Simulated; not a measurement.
# Al started on a Hf site and an O vacancy in orthorhombic Pca2_1 HfO2, 95 atoms, charge 0, part 2 of 2

unnamed code, PAW.

## (3) HSE06 single point

in.yaml

```yaml
crystal:
  lattice:
    - [10.456577, 0.000000, 0.000000]
    - [0.000000, 10.034553, 0.000000]
    - [0.000000, 0.000000, 10.083143]
  atoms:
    - { symbol: Hf, position: [0.016810, 0.133304, 0.124965] }
    - { symbol: Hf, position: [0.013887, 0.132673, 0.623403] }
    - { symbol: Hf, position: [0.017249, 0.634780, 0.124571] }
    - { symbol: Hf, position: [0.016082, 0.634289, 0.624691] }
    - { symbol: Hf, position: [0.516148, 0.130705, 0.122290] }
    - { symbol: Hf, position: [0.515779, 0.136741, 0.623540] }
    - { symbol: Hf, position: [0.516774, 0.633803, 0.122972] }
    - { symbol: Hf, position: [0.484582, 0.363283, 0.365384], spin: 0.3 }
    - { symbol: Hf, position: [0.484668, 0.368068, 0.872623] }
    - { symbol: Hf, position: [0.481609, 0.863866, 0.376742] }
    - { symbol: Hf, position: [0.486345, 0.864025, 0.870093] }
    - { symbol: Hf, position: [0.981467, 0.367266, 0.373922] }
    - { symbol: Hf, position: [0.983903, 0.365624, 0.875205] }
    - { symbol: Hf, position: [0.982318, 0.865245, 0.373376] }
    - { symbol: Hf, position: [0.985704, 0.866620, 0.874978] }
    - { symbol: Hf, position: [0.265821, 0.366178, 0.123074] }
    - { symbol: Hf, position: [0.258061, 0.364698, 0.628667], spin: 0.3 }
    - { symbol: Hf, position: [0.268104, 0.865560, 0.121448] }
    - { symbol: Hf, position: [0.267633, 0.865615, 0.621454] }
    - { symbol: Hf, position: [0.766651, 0.365987, 0.124819] }
    - { symbol: Hf, position: [0.764178, 0.368842, 0.624079] }
    - { symbol: Hf, position: [0.766354, 0.865633, 0.126169] }
    - { symbol: Hf, position: [0.765530, 0.868571, 0.624514] }
    - { symbol: Hf, position: [0.233721, 0.133016, 0.374582] }
    - { symbol: Hf, position: [0.235277, 0.130116, 0.874553] }
    - { symbol: Hf, position: [0.234145, 0.634633, 0.372459] }
    - { symbol: Hf, position: [0.237532, 0.633018, 0.870602] }
    - { symbol: Hf, position: [0.732161, 0.133301, 0.373709] }
    - { symbol: Hf, position: [0.733929, 0.133996, 0.873908] }
    - { symbol: Hf, position: [0.726051, 0.633116, 0.381094] }
    - { symbol: Hf, position: [0.738047, 0.631942, 0.878822] }
    - { symbol: Al, position: [0.545288, 0.645590, 0.652090], spin: 0.3 }
    - { symbol: O, position: [0.183007, 0.034570, 0.053340] }
    - { symbol: O, position: [0.183225, 0.036915, 0.553692] }
    - { symbol: O, position: [0.184557, 0.535511, 0.052084] }
    - { symbol: O, position: [0.189078, 0.535091, 0.553827] }
    - { symbol: O, position: [0.684441, 0.035229, 0.054029] }
    - { symbol: O, position: [0.682867, 0.037125, 0.553594] }
    - { symbol: O, position: [0.685046, 0.535421, 0.056625] }
    - { symbol: O, position: [0.668309, 0.536111, 0.563158], spin: 0.3 }
    - { symbol: O, position: [0.317543, 0.464506, 0.304943] }
    - { symbol: O, position: [0.317995, 0.463653, 0.802053] }
    - { symbol: O, position: [0.316654, 0.967651, 0.298529] }
    - { symbol: O, position: [0.318324, 0.960619, 0.804843] }
    - { symbol: O, position: [0.811800, 0.464389, 0.308919] }
    - { symbol: O, position: [0.817835, 0.464764, 0.804626] }
    - { symbol: O, position: [0.815915, 0.965732, 0.304641] }
    - { symbol: O, position: [0.818049, 0.965423, 0.804751] }
    - { symbol: O, position: [0.434085, 0.464336, 0.054213] }
    - { symbol: O, position: [0.433785, 0.964031, 0.050017] }
    - { symbol: O, position: [0.429878, 0.974644, 0.549549] }
    - { symbol: O, position: [0.933536, 0.465100, 0.054914] }
    - { symbol: O, position: [0.930082, 0.467943, 0.553423] }
    - { symbol: O, position: [0.934034, 0.964051, 0.055527] }
    - { symbol: O, position: [0.932310, 0.964995, 0.553465] }
    - { symbol: O, position: [0.065947, 0.035938, 0.305482] }
    - { symbol: O, position: [0.067651, 0.033912, 0.802883] }
    - { symbol: O, position: [0.064990, 0.534812, 0.303299] }
    - { symbol: O, position: [0.069269, 0.532071, 0.801761] }
    - { symbol: O, position: [0.565695, 0.035653, 0.303733] }
    - { symbol: O, position: [0.568237, 0.034629, 0.800991] }
    - { symbol: O, position: [0.563615, 0.535192, 0.303423] }
    - { symbol: O, position: [0.567923, 0.538488, 0.807422], spin: 0.3 }
    - { symbol: O, position: [0.383142, 0.228817, 0.247740] }
    - { symbol: O, position: [0.382126, 0.228485, 0.749343] }
    - { symbol: O, position: [0.383301, 0.730164, 0.243753] }
    - { symbol: O, position: [0.398137, 0.728056, 0.734612], spin: 0.3 }
    - { symbol: O, position: [0.882884, 0.230963, 0.249750] }
    - { symbol: O, position: [0.882888, 0.230948, 0.749875] }
    - { symbol: O, position: [0.882283, 0.729232, 0.251141] }
    - { symbol: O, position: [0.887711, 0.730797, 0.751152] }
    - { symbol: O, position: [0.133867, 0.269678, 0.250707] }
    - { symbol: O, position: [0.132495, 0.267303, 0.751411] }
    - { symbol: O, position: [0.133141, 0.771178, 0.248612] }
    - { symbol: O, position: [0.138198, 0.767587, 0.748756] }
    - { symbol: O, position: [0.632466, 0.269698, 0.248430] }
    - { symbol: O, position: [0.633192, 0.271438, 0.749690] }
    - { symbol: O, position: [0.632993, 0.769995, 0.254701] }
    - { symbol: O, position: [0.641104, 0.767760, 0.754433], spin: 0.3 }
    - { symbol: O, position: [0.112112, 0.270369, 0.501311] }
    - { symbol: O, position: [0.117212, 0.269326, 0.000202] }
    - { symbol: O, position: [0.109952, 0.767923, 0.499880] }
    - { symbol: O, position: [0.118758, 0.769072, 0.998232] }
    - { symbol: O, position: [0.613316, 0.273587, 0.499015] }
    - { symbol: O, position: [0.617054, 0.269789, 0.999317] }
    - { symbol: O, position: [0.607492, 0.767613, 0.510504], spin: 0.3 }
    - { symbol: O, position: [0.618317, 0.770936, 0.002466] }
    - { symbol: O, position: [0.364637, 0.246704, 0.499005], spin: 0.3 }
    - { symbol: O, position: [0.366736, 0.230460, 0.998789] }
    - { symbol: O, position: [0.353224, 0.745036, 0.486943], spin: 0.3 }
    - { symbol: O, position: [0.369160, 0.729321, 0.993050] }
    - { symbol: O, position: [0.863507, 0.231562, 0.500277] }
    - { symbol: O, position: [0.867217, 0.229851, 0.000167] }
    - { symbol: O, position: [0.861087, 0.731100, 0.501641] }
    - { symbol: O, position: [0.868741, 0.730655, 0.001711] }
  symmetry: { detect: false }
kpoints:
  mp_grid: { grid: [1, 1, 1], shift: [0.25, 0.25, 0.25] }
hamiltonian:
  xc: hse06
magnetization:
  spin_polarized: true
scf:
  occupations: { method: fermi_dirac, width: 0.01 }
output:
  forces: true
  eigenvalues: true
  populations: true
  eigenstates: { kpoints: [[0.25, 0.25, 0.25]], e_range: [-6.0, 6.0], localisation: true }
```

Launch:

```sh
> dft run in.yaml --threads 11 --pin off --max-ram 161500MiB --runs-dir r --events-out ev --progress --plain --backend cuda --devices 0, --max-vram 75GiB
```

The program printed:

```text
Pseudopotentials: kind: paw
Functional definition: HSE06
  parameter a = 0.25
  parameter omega = 0.11/bohr
  exchange = pbe_x - a*pbe_x_sr(omega) + a*exact_x_sr(omega)
  correlation = pbe_c
Crystal: 95 atoms, lattice volume = 1057.995 Å³
Basis set: ecut = 420 eV, 20751 PW (Γ), exchange–correlation on 144×144×144 points (8 copies of the dense FFT grid, shifted against one another)
Bands: 714, of which v1, the nominal top of the filled ones, is band 594 counted from 1 (593 counted from 0)
Symmetry: 1 space group operations
k-points: 1
Non-local potential: Hf, projectors of the file, l = 0: 3, l = 1: 2, l = 2: 2, l = 3: 3
Non-local potential: Al, projectors of the file, l = 0: 2, l = 1: 2, l = 2: 1
Non-local potential: O, projectors of the file, l = 0: 2, l = 1: 2, l = 2: 1
PAW form: soft (Blöchl's): semilocal exchange-correlation on the pseudo side does not see the compensation charge
PAW frozen core: Hf, regenerated for the run's functional, and the local potential with it (the file was generated under x = pbe(κ = 0.804, μ = 0.2195149727645171), c = pbe(β = 0.06672455060314922))
PAW frozen core: Al, regenerated for the run's functional, and the local potential with it (the file was generated under x = pbe(κ = 0.804, μ = 0.2195149727645171), c = pbe(β = 0.06672455060314922))
PAW frozen core: O, regenerated for the run's functional, and the local potential with it (the file was generated under x = pbe(κ = 0.804, μ = 0.2195149727645171), c = pbe(β = 0.06672455060314922))
PAW one-centre angular grid: Hf, 590 points (default); XC on 64 Gauss nodes
PAW one-centre angular grid: Al, 110 points (default); XC on 64 Gauss nodes
PAW one-centre angular grid: O, 110 points (default); XC on 96 Gauss nodes
Initial density: superposition of atomic densities (chi_scale 0.1, normalization cell, long waves kept (reshape's long-wave potential 0.30 eV rms))
Starting moments: Σ|m| = 3 μB on 10 of 95 sites
Initial wavefunctions: pseudopotential atomic-orbital guess
Functional: x = pbe(κ = 0.804, μ = 0.2195149727645171), c = pbe(β = 0.06672455060314922), warm-up for x = pbe(κ = 0.804, μ = 0.2195149727645171) + 0.25 (exact − pbe) at short range (hse, ω = 0.20786987370883472 Å⁻¹), c = pbe(β = 0.06672455060314922); HSE06 as pw.x's `hse` composes it (authors' and Libxc's form: `xc: wpbeh`)
iter 1 solved again at ethr=5.92e-3 eV; its pass at ethr=1.00e-1 eV (dr2=7.03e1 eV) is discarded
SCF iter   1: F=—  HF=-523833.794244 eV  |F-HF|=—  |Δ(HF+E_count)|=         —  Δρ=4.26e-2 (↑4.26e-2 ↓4.21e-2)  dr2=7.14e1  dr2_m=5.33e-1  M=0.955 μB ∫|m|=1.355 μB  β_m=0.30  ethr=5.92e-3  ⟨swp⟩=3.0  Hψ=6962  notcnv=0
preconditioner: auto → none  [insulator: Δε(μ)=0.075 eV  Ē_g=18.880 eV  σ=0.010 eV  W_gap=0.96  n_scr=396 (ndim 8)  ℏωp=38.3 eV  f_vac=0.005  D(μ)=4.39/eV (n_scr^D=10)]
[... 7 lines of SCF cycles left out ...]
spin-set hold released at iteration 7 (site moments contracting): the magnetisation degrees of freedom join the quasi-Newton model from the next iteration; the mixer history was flushed
SCF iter   8: F=—  HF=-523813.945999 eV  |F-HF|=—  |Δ(HF+E_count)|=   7.65e-3  Δρ=1.05e-3 (↑1.05e-3 ↓9.90e-4)  dr2=1.38e-3  dr2_m=9.43e-3  M=1.000 μB ∫|m|=1.065 μB  β_m=0.64  ethr=3.52e-7  ⟨swp⟩=8.0  Hψ=3757  notcnv=0  defer=30
[... 3 lines left out ...]
SCF 1 stopped early in 11 iterations: F = -523813.955732 eV  dr2 = 6.18e-5
Initial density: handed on by an earlier stage of this run
Starting moments: Σ|m| = 3 μB on 10 of 95 sites; this step starts from the density that it was given
Initial wavefunctions: those handed on with the density
Functional: x = pbe(κ = 0.804, μ = 0.2195149727645171) + 0.25 (exact − pbe) at short range (hse, ω = 0.20786987370883472 Å⁻¹), c = pbe(β = 0.06672455060314922); HSE06 as pw.x's `hse` composes it (authors' and Libxc's form: `xc: wpbeh`)
Exchange kernel: α = 0.2500, screened, ω = 0.2079 Å⁻¹, Wigner–Seitz truncation, v(0) = 914.5774 eV·Å³, q-mesh 1×1×1, nearest image of the exchange supercell L = 10.03 Å, pair-density grid 50×50×50, without the augmentation charges, whose exchange is taken in its separable form (sized by the pseudopotential files, 72×72×72 at the most)
Frozen-core exchange: fock
[... 1 line left out ...]
preconditioner: auto → none  [insulator: Δε(μ)=1.785 eV  Ē_g=21.564 eV  σ=0.010 eV  W_gap=1.00  n_scr=396 (ndim 8)  ℏωp=38.3 eV  f_vac=0.042  D(μ)=0.00/eV (n_scr^D=0)]
[... 5 lines left out ...]
hybrid outer 1: dexx = +6.016e-1 eV, tail = 1.59e-2 eV
[... from here the SCF cycle lines were not kept, up to the last twenty ...]
preconditioner: auto → none  [insulator: Δε(μ)=1.850 eV  Ē_g=21.317 eV  σ=0.010 eV  W_gap=1.00  n_scr=396 (ndim 8)  ℏωp=38.3 eV  f_vac=0.047  D(μ)=0.00/eV (n_scr^D=0)]
[... 4 lines left out ...]
iter 7 solved again at ethr=1.15e-12 eV; its pass at ethr=3.05e-11 eV (dr2=1.37e-8 eV) is discarded
SCF iter   7: F=—  HF=-523820.386803 eV  |F-HF|=—  |Δ(HF+E_count)|=   7.58e-8  Δρ=5.73e-7 (↑5.73e-7 ↓5.51e-7)  dr2=1.42e-8  dr2_m=1.34e-10  M=1.000 μB ∫|m|=1.040 μB  β_m=0.53  ethr=8.43e-12 (applied; sched 1.15e-12)  ⟨swp⟩=5.0  Hψ=6330  notcnv=0  defer=32
SCF iter   8: F=—  HF=-523820.386803 eV  |F-HF|=—  |Δ(HF+E_count)|=   5.70e-9  Δρ=2.32e-7 (↑2.32e-7 ↓2.30e-7)  dr2=1.87e-9  dr2_m=5.14e-11  M=1.000 μB ∫|m|=1.040 μB  β_m=0.62  ethr=8.34e-12 (applied; sched 1.15e-12)  ⟨swp⟩=4.0  Hψ=2753  notcnv=0  defer=46
SCF iter   9: F=—  HF=-523820.386803 eV  |F-HF|=—  |Δ(HF+E_count)|=  2.91e-10  Δρ=1.52e-7 (↑1.52e-7 ↓1.49e-7)  dr2=1.07e-9  dr2_m=6.73e-12  M=1.000 μB ∫|m|=1.040 μB  β_m=0.54  ethr=7.86e-12 (applied; sched 1.00e-12)  ⟨swp⟩=10.0  Hψ=2701  notcnv=0
SCF iter  10: F=-523820.386803 eV  HF=-523820.386803 eV  |F-HF|=2.33e-10  |Δ(HF+E_count)|=  4.07e-10  Δρ=8.05e-8 (↑7.92e-8 ↓8.05e-8)  dr2=2.51e-10  dr2_m=3.95e-12  M=1.000 μB ∫|m|=1.040 μB  ethr=7.88e-12 (applied; sched 1.00e-12)  ⟨swp⟩=4.0  Hψ=2623  notcnv=0
SCF 3 converged in 10 iterations: F = -523820.386803 eV  dr2 = 2.51e-10
  Residual-converged pass: ⟨swp⟩=3.0  Hψ=3078  notcnv=0  max |occ|·‖R‖ = 2.1e-7 eV (tolerance 2.7e-7 eV)  dr2=2.75e-10  dr2_m=4.48e-12  dr2_onsite=1.12e-10  max |Δocc| = 0.0e0
hybrid outer 2: dexx = +8.124e-5 eV, tail = 1.73e-6 eV, Δε = 4.40e-3 eV (about 1.08e-4 eV left of the loop's levels), ΔF = 6.91e-3 eV/Å (tail 1.40e-3)
SCF iter   1: F=—  HF=-523820.386791 eV  |F-HF|=—  |Δ(HF+E_count)|=         —  Δρ=2.01e-6 (↑2.01e-6 ↓2.00e-6)  dr2=1.18e-7  dr2_m=7.30e-11  M=1.000 μB ∫|m|=1.040 μB  β_m=0.30  ethr=7.29e-10  ⟨swp⟩=19.5  Hψ=3848  notcnv=1
preconditioner: auto → none  [insulator: Δε(μ)=1.850 eV  Ē_g=21.319 eV  σ=0.010 eV  W_gap=1.00  n_scr=396 (ndim 8)  ℏωp=38.3 eV  f_vac=0.047  D(μ)=0.00/eV (n_scr^D=0)]
SCF iter   2: F=—  HF=-523820.386791 eV  |F-HF|=—  |Δ(HF+E_count)|=   2.70e-8  Δρ=1.44e-6 (↑1.44e-6 ↓1.43e-6)  dr2=5.18e-8  dr2_m=6.95e-11  M=1.000 μB ∫|m|=1.040 μB  β_m=0.45  ethr=9.32e-12  ⟨swp⟩=7.0  Hψ=3951  notcnv=0  defer=16
SCF iter   3: F=—  HF=-523820.386791 eV  |F-HF|=—  |Δ(HF+E_count)|=   5.88e-9  Δρ=9.61e-7 (↑9.58e-7 ↓9.61e-7)  dr2=2.32e-8  dr2_m=1.98e-11  M=1.000 μB ∫|m|=1.040 μB  β_m=0.45  ethr=8.34e-12 (applied; sched 4.35e-12)  ⟨swp⟩=6.0  Hψ=3256  notcnv=0  defer=22
SCF iter   4: F=—  HF=-523820.386791 eV  |F-HF|=—  |Δ(HF+E_count)|=   8.61e-9  Δρ=4.17e-7 (↑4.16e-7 ↓4.17e-7)  dr2=2.82e-9  dr2_m=9.60e-12  M=1.000 μB ∫|m|=1.040 μB  β_m=0.62  ethr=8.16e-12 (applied; sched 1.88e-12)  ⟨swp⟩=4.0  Hψ=2702  notcnv=0  defer=29
SCF iter   5: F=-523820.386791 eV  HF=-523820.386791 eV  |F-HF|=6.98e-10  |Δ(HF+E_count)|=  2.33e-10  Δρ=1.66e-7 (↑1.66e-7 ↓1.64e-7)  dr2=8.62e-10  dr2_m=1.03e-12  M=1.000 μB ∫|m|=1.040 μB  ethr=8.07e-12 (applied; sched 1.00e-12)  ⟨swp⟩=9.0  Hψ=2655  notcnv=0
SCF 4 converged in 5 iterations: F = -523820.386791 eV  dr2 = 8.62e-10
  Residual-converged pass: ⟨swp⟩=3.0  Hψ=3349  notcnv=0  max |occ|·‖R‖ = 1.9e-7 eV (tolerance 2.7e-7 eV)  dr2=1.04e-9  dr2_m=1.08e-12  dr2_onsite=1.15e-10  max |Δocc| = 0.0e0
hybrid outer 3: dexx = +5.226e-8 eV, tail = 6.30e-9 eV, Δε = 1.07e-4 eV (about 8.33e-6 eV left of the loop's levels), ΔF = 2.17e-4 eV/Å (tail 9.64e-5)
NSCF: frozen V_eff on 1 k-points
this state was not tested for a lower state beside it, because the functional holds exact exchange (a hybrid, or Hartree-Fock), whose exchange loop this test does not read (fock_operator); the stability check (scf.self_checks: high) cannot read this state: a pseudopotential is PAW: the check reads norm-conserving sets alone
hybrid SCF converged: 3 outer / 21 inner (+11 warm-up), last move |dexx| = 5.23e-8 eV, tail = 6.30e-9 eV
Magnetization: 1.0000 μB (594.0000 up, 593.0000 down)
Absolute magnetization: 1.0457 μB (∫|ρ↑−ρ↓|, with the PAW one-centre terms)
Spin contamination: 0.0014 ħ² per cell (⟨S²⟩ above its minimum at these occupations)
Per-site moments (μB) at R_I (Å): [(9.358691593852232e-6, 0.8376783451369274), (0.0002766428495860603, 0.8307539966980464), (3.045682727071771e-5, 0.8411979435925804), (0.0006374362055389626, 0.8364018036107128), (0.0002478631609341424, 0.8321914826762891), (-0.0001921507094387212, 0.8259439986952662), (0.00022763917027216575, 0.8372907400247089), (0.04261347755780783, 0.8300394518206041), (0.0019 [...]
Free energy (F): -523820.386791 eV
Harris-Foulkes:  -523820.386791 eV  (|F-HF|=6.98e-10)
Internal energy: -523820.386791 eV  (E = F + TS)
E sigma→0 (E₀):  -523820.386791 eV
Fermi energy:    18.162171 eV
--- Per-component energies (eV) ---
  E_band       = -2264.360397
  E_kinetic    = 24121.181418
  E_local      = -187865.283779  (includes V_loc(G=0)·N_el)
  E_nonlocal   = -36034.330375
  E_hartree    = 86133.480656
  E_xc         = -11095.351237
  E_vxc        = -11249.586570  (∫ρ·V_xc dr)
  E_exx        = -4818.131519  (= α·E_x^exact, valence–valence)
  E_paw        = -222843.790130  (= ΣΔE_a)
  E_vpaw       = 46132.805308  (= ΣTr[D̂ρ^β])
  E_aug_tail   = 0.154813  (compensation charges beyond the density's cutoff)
  E_ewald      = -171452.304923
  E_core_change = 33.988258  (= ΣΔE_core)
  E_smearing   = -0.000000  (= −TS)
  E_closure    = 0.000029  (closes the sum)
  Σ components = -523820.386791   (vs F -523820.386791, Δ=5.82e-11)
--- Forces (eV/Å), atoms counted from 1 ---
  atom   1  Hf    -0.01118265    -0.05526783     0.08132134
  atom   2  Hf     0.00309431    -0.04886322     0.08873708
[... 5 atoms left out ...]
  atom   8  Hf    -0.04728741     0.15620142     0.20092677
[... 8 atoms left out ...]
  atom  17  Hf     0.08718557     0.11423749    -0.02902448
[... 8 atoms left out ...]
  atom  26  Hf     0.04683127    -0.02301446     0.13287163
[... 3 atoms left out ...]
  atom  30  Hf    -0.03878636    -0.05816774     0.12344975
[... 1 atom left out ...]
  atom  32  Al     0.09323015     0.03887878     0.13170767
[... 7 atoms left out ...]
  atom  40  O     -0.05299353     0.08843094     0.05199412
[... 1 atom left out ...]
  atom  42  O      0.02528189    -0.01884191     0.01783894
[... 20 atoms left out ...]
  atom  63  O     -0.00279224     0.08763178    -0.12267932
[... 3 atoms left out ...]
  atom  67  O      0.11816312    -0.02601244    -0.08213319
[... 11 atoms left out ...]
  atom  79  O     -0.07761220    -0.12140638    -0.14563632
[... 6 atoms left out ...]
  atom  86  O      0.00728701    -0.09420259     0.02567611
[... 3 atoms left out ...]
  atom  90  O     -0.02130586     0.02057545    -0.10046076
[... 5 atoms left out ...]
  max |Σ_I F_I| component: 1.94e-4 eV/Å
--- Band table (eV) ---
  k-point 0 ↑: bands = [... 581 lower levels ..., "13.1254", "13.1674", "13.1869", "13.2157", "13.2452", "13.2552", "13.2904", "13.3198", "13.3500", "13.3954", "13.4543", "13.5128", "17.2369", "19.7164", "19.7794", "19.8954", "19.9310", "19.9717", "20.0105", "20.0769", "20.1132", "20.1494", "20.1907", "20.2004", ... 109 higher levels ...]
[... 1 line left out ...]
--- Löwdin populations: 95 sites ---
  site symbol       q [e]    m [muB]
     0     Hf     24.4364     0.0000
     1     Hf     24.4409     0.0030
[... 5 atoms left out ...]
     7     Hf     24.5484     0.2557
[... 8 atoms left out ...]
    16     Hf     24.5371     0.2328
[... 14 atoms left out ...]
    31     Al      1.8842     0.1885
[... 7 atoms left out ...]
    39      O      6.7680     0.0266
[... 1 atom left out ...]
    41      O      6.7114     0.0090
[... 20 atoms left out ...]
    62      O      6.7666     0.0123
[... 3 atoms left out ...]
    66      O      6.7659     0.0054
[... 18 atoms left out ...]
    85      O      6.7698     0.0014
[... 3 atoms left out ...]
    89      O      6.6830     0.0093
[... 5 atoms left out ...]
  spilling = 0.002893 (of n_electrons = 1187.000000)
```

Wall time 1.7 min (1 × NVIDIA H100 80GB HBM3 with 11 threads of AMD EPYC 7R13, shared host); peak host memory 5.1 GiB.

At the single k point (¼, ¼, ¼) the filled levels end at 17.237 eV and the empty ones begin at 19.087 eV, a spacing of 1.85 eV.

The states next to the gap (eigenstates.tsv), from the top filled level:

```tsv
level (eV)	spin	filling	atoms sharing it	main element	its share	largest atom
0.00	up	1.00	10.1	O	0.46	Hf8 (0.18)
1.85	down	0.00	13.5	Hf	0.46	Hf17 (0.16)
```

The largest force by HSE06 is 0.26 eV/Å, on Hf8: the geometry is not this level's minimum.

Where the spin sits (Löwdin, μB): Hf8 +0.26, Hf17 +0.23, Al32 +0.19, O40 +0.03, Hf9 +0.02.

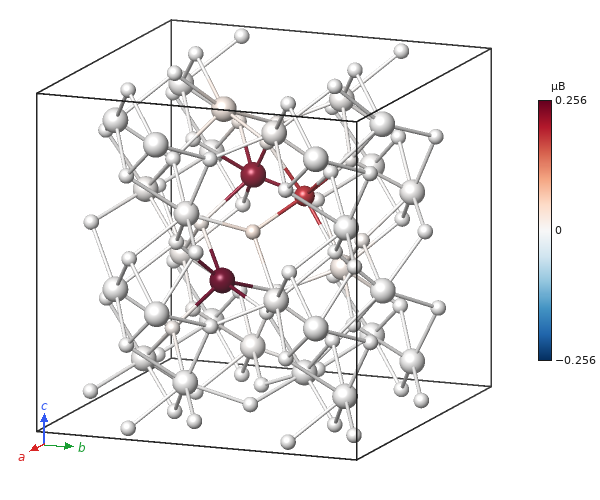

The cell with each atom coloured by its Löwdin moment.

## (4) Outcome

The summary covers parts 1 to 2.

```
             level           time  top filled to lowest empty (eV)  moment (μB)
PBEsol, relaxation     23 s (GPU)                             0.94         1.00
             HSE06  1.7 min (GPU)                             1.85         1.00
```

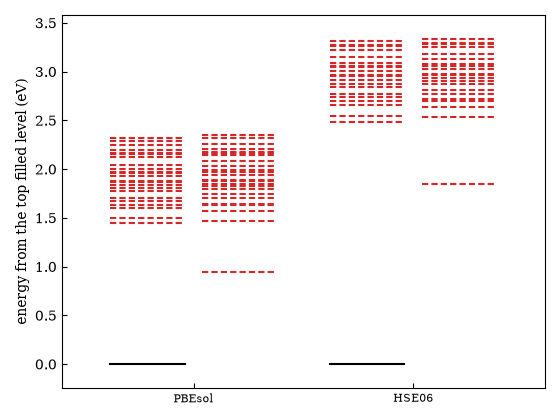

Levels near the gap by PBEsol, HSE06: filled black, empty red and dashed, spin up left and down right.

| quantity | value |
| --- | --- |
| relaxation | 9 recorded steps, 2.05 eV gained |
| largest shift | 0.40 Å (Al32) |
| largest local moment | +0.26 μB on Hf |

**What this shows.** Relaxation gains 2.05 eV, with shifts up to 0.40 Å (Al32). At the same k points, PBEsol gives a spacing 0.91 eV smaller than the 1.85 eV of HSE06. In a defect cell this spacing can involve defect levels, so it need not be the gap.
